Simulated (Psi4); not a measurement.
**CH2BrF (bromofluoromethane): CCSD/cc-pVDZ**

What is the energy change on altering one bond length of CH2BrF (bromofluoromethane) at CCSD/cc-pVDZ? 

The results are computed with Psi4 1.11.

### 1 Starting point

CH2BrF has 5 atoms, charge 0, and is taken as a singlet. SMILES: `FCBr`. The coordinates come from a PBE0-D4/def2-TZVP relaxation.

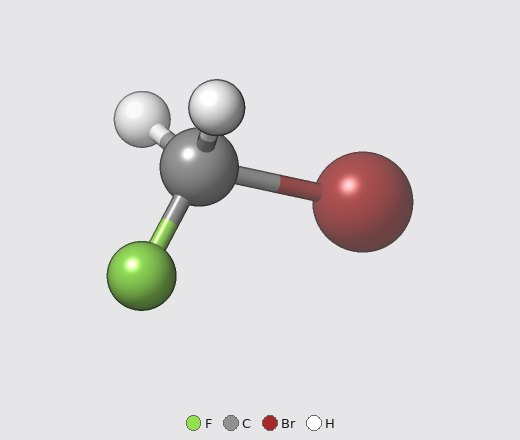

Viewed from a chosen angle; fluorine green, carbon grey, bromine red, hydrogen white.

### 2 A single-point energy at CCSD/cc-pVDZ

ch2brf.xyz reads:

```xyz
5
CH2BrF
F      0.686900     1.170700     0.163000
C      0.150000    -0.066700     0.076600
Br    -1.544900    -0.012500    -0.855200
H      0.807700    -0.713600    -0.500400
H     -0.049700    -0.451500     1.074600
```

calc.py reads:

```python
import psi4

psi4.set_memory(1600000000)
psi4.set_num_threads(1)
psi4.core.set_output_file('run.log', False)

with open('ch2brf.xyz') as f:
    atoms = ''.join(f.readlines()[2:])
m = psi4.geometry('0 1\n' + atoms + 'symmetry c1')

psi4.set_options(dict(basis='cc-pVDZ', puream=True, e_convergence=1e-09, d_convergence=1e-08, scf_type='pk', num_frozen_docc=11))

e, wfn = psi4.energy('ccsd', molecule=m, return_wfn=True)
print(f'ccsd energy: {e:.10f} Eh')
for k, v in sorted(psi4.core.scalar_variables().items()):
    print(f'{k:45s} {v:18.10f}')
```

Launch:

```
$ python calc.py
```

run.log:

```text
[...]
  Running in c1 symmetry.
[...]
  Nuclear repulsion =  165.599950115926788
[...]
  Multiplicity = 1
[...]
  Nalpha       = 26
  Nbeta        = 26
[...]
    Number of basis functions: 65
[...]
   @RHF iter   1: -2710.72885199959092   -1.95014e+00   8.41214e-03 DIIS/ADIIS
[...]
   @RHF iter  12: -2710.84725288616028   -2.72848e-12   2.48396e-09 DIIS
[...]
    Orbital Energies [Eh]
    ---------------------
    Doubly Occupied:
       1A   -490.073724     2A    -65.210195     3A    -58.567080
       4A    -58.565767     5A    -58.565699     6A    -26.315896
       7A    -11.387962     8A     -9.858778     9A     -7.471787
      10A     -7.463275    11A     -7.462947    12A     -3.208647
      13A     -3.204443    14A     -3.204127    15A     -3.194271
      16A     -3.194265    17A     -1.636360    18A     -1.071421
      19A     -0.916133    20A     -0.745302    21A     -0.727285
      22A     -0.689513    23A     -0.577097    24A     -0.500793
      25A     -0.423350    26A     -0.414111
[...]
  @RHF Final Energy: -2710.84725288616028
   => Energetics <=
    Nuclear Repulsion Energy =            165.5999501159267879
    One-Electron Energy =               -4103.5939503286017498
    Two-Electron Energy =                1227.1467473265147419
    Total Energy =                      -2710.8472528861602768
[...]
 Multipole Moments:
 ------------------------------------------------------------------------------------
     Multipole            Electronic (a.u.)      Nuclear  (a.u.)        Total (a.u.)
 ------------------------------------------------------------------------------------
 L = 1.  Multiply by 2.5417464519 to convert [e a0] to [Debye]
 Dipole X            :         -5.6229218            5.9625324            0.3396106
 Dipole Y            :          0.1191171           -0.8002815           -0.6811645
 Dipole Z            :         -3.0811665            3.3794080            0.2982415
 Magnitude           :                                                    0.8174769
[...]
      * MP2 total energy                      = -2711.303353588256414
[...]
      * CCSD total energy                     = -2711.326959245367561
```

Standard output:

```text
ccsd energy: -2711.3269592454 Eh
CC D1 DIAGNOSTIC                                    0.0283477984
CC D2 DIAGNOSTIC                                    0.1515114215
CC NEW D1 DIAGNOSTIC                                0.0283477984
CC T1 DIAGNOSTIC                                    0.0082562472
CCSD CORRELATION ENERGY                            -0.4797063592
CCSD DOUBLES ENERGY                                -0.4797063592
CCSD ITERATIONS                                    16.0000000000
CCSD OPPOSITE-SPIN CORRELATION ENERGY              -0.3692675904
CCSD SAME-SPIN CORRELATION ENERGY                  -0.1104387688
CCSD SINGLES ENERGY                                 0.0000000000
CCSD TOTAL ENERGY                               -2711.3269592454
CURRENT CORRELATION ENERGY                         -0.4797063592
CURRENT ENERGY                                  -2711.3269592454
CURRENT REFERENCE ENERGY                        -2710.8472528862
DD SOLVATION ENERGY                                 0.0000000000
HF KINETIC ENERGY                                2709.9401018196
HF POTENTIAL ENERGY                             -5420.7873547057
HF TOTAL ENERGY                                 -2710.8472528862
HF VIRIAL RATIO                                     2.0003347495
MP2 CORRELATION ENERGY                             -0.4561007021
MP2 DOUBLES ENERGY                                 -0.4561007021
MP2 OPPOSITE-SPIN CORRELATION ENERGY               -0.3351876492
MP2 SAME-SPIN CORRELATION ENERGY                   -0.1209130529
MP2 SINGLES ENERGY                                 -0.0000000000
MP2 TOTAL ENERGY                                -2711.3033535883
NUCLEAR REPULSION ENERGY                          165.5999501159
ONE-ELECTRON ENERGY                             -4103.5939503286
PCM POLARIZATION ENERGY                             0.0000000000
PE ENERGY                                           0.0000000000
SCF ITERATION ENERGY                            -2710.8472528862
SCF ITERATIONS                                     12.0000000000
SCF TOTAL ENERGY                                -2710.8472528862
TWO-ELECTRON ENERGY                              1227.1467473265
```

It took 45 s on 1 thread of Intel Xeon Platinum 8259CL at 2.50GHz (Skylake/Cascade Lake), shared host; peak memory 0.42 GiB.

### 3 The distorted shape, same level

input.json reads:

```json
{
 "schema_name": "qcschema_input",
 "schema_version": 1,
 "molecule": {
  "schema_name": "qcschema_molecule",
  "schema_version": 2,
  "symbols": ["F", "C", "Br", "H", "H"],
  "geometry": [0.67657298, 2.82357775, 0.85325103, -0.33802098, 0.48523065, 0.68997869, -3.54091779, 0.5876538, -1.07086811, 1.52633179, -1.34850856, -0.94561895, -0.71539929, -0.24193597, 2.57592536],
  "molecular_charge": 0,
  "molecular_multiplicity": 1,
  "fix_symmetry": "c1",
  "fix_com": true,
  "fix_orientation": true
 },
 "driver": "energy",
 "model": {
  "method": "ccsd",
  "basis": "cc-pVDZ"
 },
 "keywords": {
  "puream": true,
  "e_convergence": 1e-09,
  "d_convergence": 1e-08,
  "scf_type": "pk",
  "num_frozen_docc": 11
 }
}
```

Launch:

```
$ psi4 --qcschema input.json -n 1 --memory 1600MB
```

stdout:

```text
[...]
  Running in c1 symmetry.
[...]
  Nuclear repulsion =  163.117488813358705
[...]
  Multiplicity = 1
[...]
  Nalpha       = 26
  Nbeta        = 26
[...]
    Number of basis functions: 65
[...]
   @RHF iter   1: -2710.62676277275023   -2.09919e+00   8.69881e-03 ADIIS/DIIS
[...]
   @RHF iter  12: -2710.75916303648955   -9.09495e-13   2.39273e-09 DIIS
[...]
    Orbital Energies [Eh]
    ---------------------
    Doubly Occupied:
       1A   -490.082270     2A    -65.218559     3A    -58.575498
       4A    -58.574087     5A    -58.574039     6A    -26.330758
       7A    -11.431532     8A     -9.866970     9A     -7.480155
      10A     -7.471221    11A     -7.470987    12A     -3.217136
      13A     -3.212697    14A     -3.212493    15A     -3.202090
      16A     -3.202086    17A     -1.647377    18A     -1.068340
      19A     -0.900584    20A     -0.744586    21A     -0.711314
      22A     -0.688800    23A     -0.536184    24A     -0.480435
      25A     -0.428351    26A     -0.403043
[...]
  @RHF Final Energy: -2710.75916303648955
   => Energetics <=
    Nuclear Repulsion Energy =            163.1174888133587046
    One-Electron Energy =               -4098.2901174321959843
    Two-Electron Energy =                1224.4134655823474986
    Total Energy =                      -2710.7591630364895536
[...]
 Multipole Moments:
 ------------------------------------------------------------------------------------
     Multipole            Electronic (a.u.)      Nuclear  (a.u.)        Total (a.u.)
 ------------------------------------------------------------------------------------
 L = 1.  Multiply by 2.5417464519 to convert [e a0] to [Debye]
 Dipole X            :        119.2034468         -119.0601592            0.1432876
 Dipole Y            :        -47.8545641           47.3010221           -0.5535419
 Dipole Z            :         24.3645746          -24.0309460            0.3336286
 Magnitude           :                                                    0.6620030
[...]
      * MP2 total energy                      = -2711.228269789049591
[...]
      * CCSD total energy                     = -2711.254303932128096
[...]
```

The result, in JSON:

```text
{
 "driver": "energy",
 "model": {
  "method": "ccsd",
  "basis": "cc-pVDZ"
 },
 "success": true,
 "return_result": -2711.254303932128,
 "properties": {
  "calcinfo_nbasis": 65,
  "calcinfo_nmo": 65,
  "calcinfo_nalpha": 26,
  "calcinfo_nbeta": 26,
  "calcinfo_natom": 5,
  "nuclear_repulsion_energy": 163.1174888133587,
  "return_energy": -2711.254303932128,
  "scf_one_electron_energy": -4098.290117432196,
  "scf_two_electron_energy": 1224.4134655823475,
  "scf_dipole_moment": [0.14328756832776435, -0.5535419311802059, 0.3336285505660683],
  "scf_total_energy": -2710.7591630364896,
  "scf_iterations": 12,
  "mp2_same_spin_correlation_energy": -0.12307916090792415,
  "mp2_opposite_spin_correlation_energy": -0.3460275916606992,
  "mp2_singles_energy": -1.3364034026838353e-27,
  "mp2_doubles_energy": -0.46910675256862333,
  "mp2_correlation_energy": -0.46910675256862333,
  "mp2_total_energy": -2711.2282697890496,
  "ccsd_same_spin_correlation_energy": -0.11062756383503125,
  "ccsd_opposite_spin_correlation_energy": -0.3845133318122676,
  "ccsd_singles_energy": 0.0,
  "ccsd_doubles_energy": -0.49514089564729885,
  "ccsd_correlation_energy": -0.49514089564729874,
  "ccsd_total_energy": -2711.254303932128,
  "ccsd_iterations": 17
 }
}
```

Wall time 51 s (1 thread of Intel Xeon Platinum 8259CL at 2.50GHz (Skylake/Cascade Lake), shared host); peak memory 0.42 GiB.

### 4 Results

At CCSD/cc-pVDZ, 11 core orbitals frozen:

| quantity | value |
| --- | --- |
| first shape: total energy | -2711.32696 Eh |
| first shape: HOMO energy (Hartree–Fock orbitals) | -11.27 eV |
| first shape: LUMO energy (Hartree–Fock orbitals) | 3.89 eV |
| first shape: HOMO–LUMO gap (Hartree–Fock orbitals) | 15.16 eV |
| first shape: correlation energy (11 core orbitals frozen) | -479.7 mEh |
| first shape: T1 diagnostic | 0.008 |
| distorted shape: total energy | -2711.25430 Eh |
| distorted shape: HOMO energy (Hartree–Fock orbitals) | -10.97 eV |
| distorted shape: LUMO energy (Hartree–Fock orbitals) | 2.48 eV |
| distorted shape: HOMO–LUMO gap (Hartree–Fock orbitals) | 13.45 eV |
| distorted shape: correlation energy (11 core orbitals frozen) | -495.1 mEh |
| distorted shape: T1 diagnostic | 0.010 |
| energy change with the C2–H4 bond stretched from 1.088 to 1.632 Å | 1.977 eV |

**Reading.** With the C2–H4 bond stretched from 1.088 to 1.632 Å the energy rises by 1.98 eV (46 kcal/mol). The first shape isn't relaxed at this level, so the change isn't measured from a minimum.
